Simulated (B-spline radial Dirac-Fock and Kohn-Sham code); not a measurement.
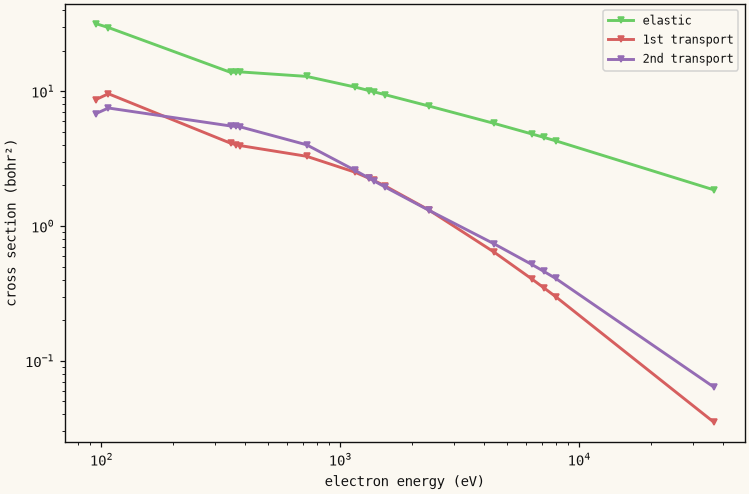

Integrated elastic and transport cross sections for electrons against energy. The figure is for neutral No. Computed with a B-spline radial atomic code: Dirac partial waves in the static Dirac–Fock field with Furness–McCarthy exchange, no polarisation or absorption.

> What are the elastic and first transport cross sections at 1.32 keV?

10.1 and 2.26 bohr².
